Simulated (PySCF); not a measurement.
## Geometry relaxation of C3H4F2

System: C3H4F2.
Method: PBE0-D3(BJ)/def2-SVP geometry optimisation, gas phase (PySCF 2.14.0).

It belongs to a series of runs on one base structure; here: constitutional isomer.

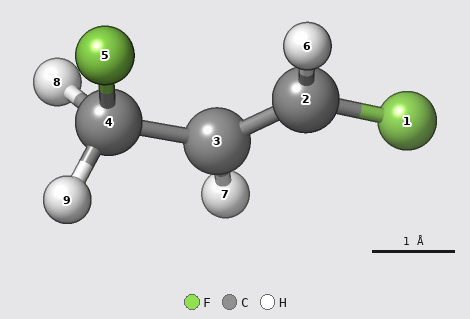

Figure 1. The starting structure (ball-and-stick view, seen at a tilt; atoms are numbered from 1 in the order of the input). Bond lengths as drawn: C–C 1.33 to 1.44 Å, C–F 1.37 Å and C–H 1.09 to 1.13 Å.

## Input
```
{"job": {"xc": "PBE0", "basis": "def2-SVP", "d3": "d3bj", "grid": 1, "shake": 0.01, "kind": "geom"}, "charge": 0, "multiplicity": 1}
F      2.573700     0.107520    -0.146530
C      1.250650     0.450170    -0.053630
C      0.294490    -0.471360    -0.060160
C     -1.108490    -0.159140     0.053370
F     -1.376980     1.178450     0.149120
H      1.094860     1.525000     0.022930
H      0.573120    -1.518220    -0.131680
H     -1.666700    -0.506070    -0.836900
H     -1.576850    -0.623510     0.969750
```

The first line tells a small driver script what to run in PySCF; the rest is the geometry in Å.

Command:
```bash
OMP_NUM_THREADS=1 python <driver script> task.json out
```

## Output
```
step   0  E = -315.80027699  max force = 0.044539
step   1  E = -315.80100475  max force = 0.012958
step   2  E = -315.80234930  max force = 0.009662
step   3  E = -315.80381966  max force = 0.004466
step   4  E = -315.80410705  max force = 0.001229
step   5  E = -315.80411997  max force = 0.000524
step   6  E = -315.80411871  max force = 0.000862
step   7  E = -315.80412432  max force = 0.000166
optimisation converged
```

## Trajectory as extended XYZ (Å, eV, eV/Å), 8 frames, from step=0 to step=7
```
9
Properties=species:S:1:pos:R:3:forces:R:3 step=0 energy=-8593.36324
F     2.5737    0.1075   -0.1465   -1.4735   0.3921   0.0840
C     1.2507    0.4502   -0.0536    1.4122  -0.5527  -0.1157
C     0.2945   -0.4714   -0.0602    1.5204   0.1441   0.0574
C    -1.1085   -0.1591    0.0534   -2.2903   0.1085   0.5444
F    -1.3770    1.1784    0.1491    0.3564   0.4842   0.0352
H     1.0949    1.5250    0.0229    0.0080   0.1040   0.0046
H     0.5731   -1.5182   -0.1317    0.0827  -0.2974  -0.0486
H    -1.6667   -0.5061   -0.8369    0.0138  -0.3347   0.0936
H    -1.5769   -0.6235    0.9698    0.3704  -0.0481  -0.6550
9
Properties=species:S:1:pos:R:3:forces:R:3 step=1 energy=-8593.38305
F     2.3462    0.4814   -0.8750    0.5753  -0.3113   0.2536
C     1.1801    0.5455   -0.2589   -0.3587   0.6663  -0.5374
C     0.3605   -0.4822   -0.1063   -0.4666  -0.1429   0.1419
C    -1.0671   -0.2601    0.3120    0.6365  -0.0658  -0.0656
F    -1.3116    1.0740    0.4954   -0.1459  -0.0448   0.0984
H     0.8961    1.5761   -0.0206   -0.0153  -0.0806   0.0431
H     0.6720   -1.5037   -0.3375    0.0091   0.0018  -0.1762
H    -1.7360   -0.6423   -0.4805   -0.0482   0.0020   0.0502
H    -1.2853   -0.8050    1.2411   -0.1861  -0.0248   0.1920
9
Properties=species:S:1:pos:R:3:forces:R:3 step=2 energy=-8593.41963
F     2.3733    0.4175   -0.8647    0.2974  -0.0802   0.3131
C     1.1961    0.5680   -0.2725   -0.4301   0.1604  -0.4505
C     0.3496   -0.4422   -0.1092   -0.2979  -0.1068   0.1160
C    -1.0790   -0.2681    0.3166    0.4968   0.0745   0.0344
F    -1.3789    1.0516    0.5193   -0.0285   0.0352   0.0469
H     0.9530    1.6109   -0.0479    0.0258  -0.0237   0.0121
H     0.6678   -1.4620   -0.3419    0.0305  -0.0089  -0.1560
H    -1.7409   -0.6643   -0.4748   -0.0285  -0.0240   0.0260
H    -1.2859   -0.8276    1.2448   -0.0656  -0.0265   0.0579
9
Properties=species:S:1:pos:R:3:forces:R:3 step=3 energy=-8593.45964
F     2.4242    0.4199   -0.7285   -0.1880  -0.0293  -0.0747
C     1.1613    0.5642   -0.3298    0.1876  -0.1094   0.2297
C     0.3338   -0.4631   -0.1580    0.1307   0.2042  -0.0558
C    -1.0621   -0.2599    0.3215   -0.1224  -0.1434  -0.0515
F    -1.3363    1.0637    0.5423    0.0337   0.0160  -0.0190
H     0.8962    1.6009   -0.1073   -0.0088   0.0039  -0.0617
H     0.6583   -1.4821   -0.3951   -0.0018   0.0465   0.0664
H    -1.7676   -0.6458   -0.4371   -0.0988   0.0107   0.0430
H    -1.2526   -0.8141    1.2617    0.0678   0.0007  -0.0763
9
Properties=species:S:1:pos:R:3:forces:R:3 step=4 energy=-8593.46746
F     2.4188    0.3979   -0.7440    0.0169  -0.0065  -0.0170
C     1.1717    0.5672   -0.3175    0.0170   0.0290   0.0471
C     0.3324   -0.4476   -0.1508   -0.0632  -0.0361  -0.0494
C    -1.0707   -0.2629    0.3179    0.0418   0.0024  -0.0258
F    -1.3497    1.0587    0.5457   -0.0204   0.0163  -0.0011
H     0.9204    1.6117   -0.1160   -0.0004  -0.0013  -0.0090
H     0.6597   -1.4657   -0.3824    0.0207  -0.0050   0.0225
H    -1.7810   -0.6506   -0.4363   -0.0089   0.0159   0.0163
H    -1.2465   -0.8249    1.2531   -0.0035  -0.0147   0.0163
9
Properties=species:S:1:pos:R:3:forces:R:3 step=5 energy=-8593.46781
F     2.4196    0.3921   -0.7438    0.0077   0.0047   0.0039
C     1.1730    0.5652   -0.3160    0.0046  -0.0161  -0.0041
C     0.3308   -0.4489   -0.1539   -0.0269   0.0149  -0.0197
C    -1.0708   -0.2604    0.3168    0.0021  -0.0129   0.0085
F    -1.3493    1.0616    0.5448    0.0059   0.0057  -0.0008
H     0.9227    1.6105   -0.1182    0.0037  -0.0014  -0.0002
H     0.6602   -1.4677   -0.3796    0.0041   0.0021   0.0113
H    -1.7861   -0.6460   -0.4334    0.0004   0.0012   0.0008
H    -1.2450   -0.8227    1.2531   -0.0015   0.0018   0.0002
9
Properties=species:S:1:pos:R:3:forces:R:3 step=6 energy=-8593.46778
F     2.4240    0.3863   -0.7418   -0.0220  -0.0309   0.0094
C     1.1760    0.5602   -0.3178   -0.0208   0.0317  -0.0051
C     0.3272   -0.4489   -0.1572    0.0443  -0.0123  -0.0101
C    -1.0725   -0.2572    0.3166   -0.0062   0.0118   0.0141
F    -1.3472    1.0660    0.5441    0.0069  -0.0024   0.0011
H     0.9286    1.6066   -0.1223   -0.0024   0.0034   0.0037
H     0.6560   -1.4694   -0.3760   -0.0064  -0.0060  -0.0007
H    -1.7923   -0.6413   -0.4299    0.0050  -0.0036  -0.0069
H    -1.2448   -0.8185    1.2541    0.0017   0.0083  -0.0056
9
Properties=species:S:1:pos:R:3:forces:R:3 step=7 energy=-8593.46793
F     2.4223    0.3806   -0.7409    0.0015  -0.0010   0.0015
C     1.1749    0.5601   -0.3180   -0.0010  -0.0045  -0.0086
C     0.3269   -0.4494   -0.1577    0.0085  -0.0001   0.0063
C    -1.0723   -0.2560    0.3166   -0.0073   0.0051   0.0062
F    -1.3444    1.0679    0.5435    0.0009  -0.0025   0.0006
H     0.9293    1.6070   -0.1229    0.0020  -0.0016   0.0000
H     0.6555   -1.4701   -0.3757   -0.0038  -0.0018  -0.0015
H    -1.7924   -0.6398   -0.4296    0.0004   0.0004  -0.0034
H    -1.2447   -0.8164    1.2545   -0.0012   0.0060  -0.0013
```

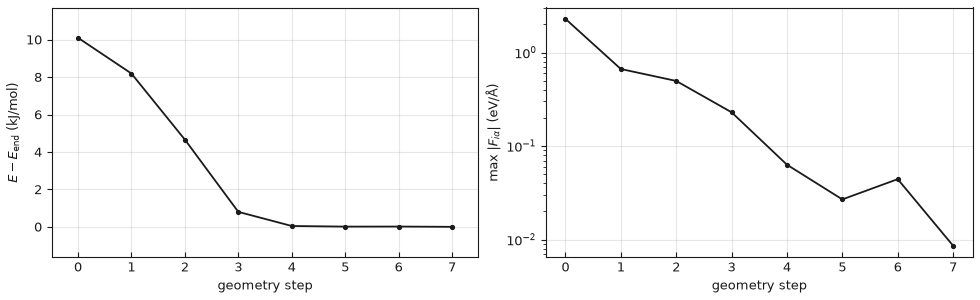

Figure 2. Progress of the relaxation, step by step (steps are counted from 0).

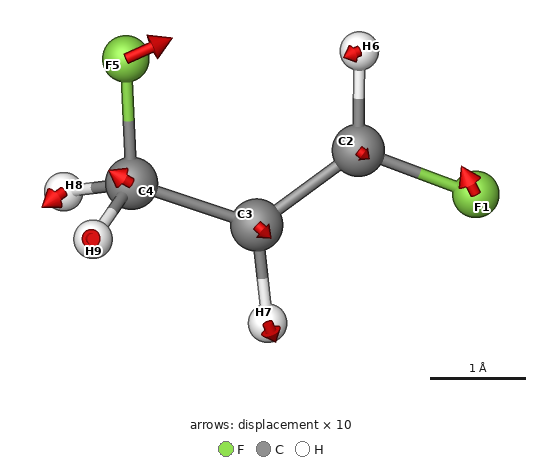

Figure 3. The starting structure with the displacements as red arrows, magnified 10 times (ball-and-stick view, seen at a tilt). The two geometries are laid on each other by the best rigid fit. F5 moves most after the best rigid fit: 0.055 Å. Largest moves by element: F 0.055 Å, H 0.032 Å, C 0.030 Å. Among the contacts that change: C3–C4 1.442 → 1.490 Å, F1–C2 1.370 → 1.329 Å, C4–H9 1.129 → 1.106 Å, C2–H6 1.089 → 1.093 Å. Among the angles that change: F5–C4–H8 105.3° → 108.5°, C3–C4–F5 114.1° → 111.4°. Over 7 geometry steps the energy falls by 10.1 kJ/mol. Largest force component: 2.3 eV/Å at the start, 0.0086 eV/Å at the end. (Atoms are counted from 1 in the order of the input.)

## Summary

| quantity | value |
| --- | --- |
| outcome | converged |
| total energy | −315.804124 hartree |
| dipole moment | 1.60 D |
| point group | Cs |
| hardware | 1 CPU thread, shared host |
| wall time | 17 s |
| peak memory | 0.38 GiB |

Hardware used: one thread of Arm Neoverse V2. The machine was shared with other jobs.
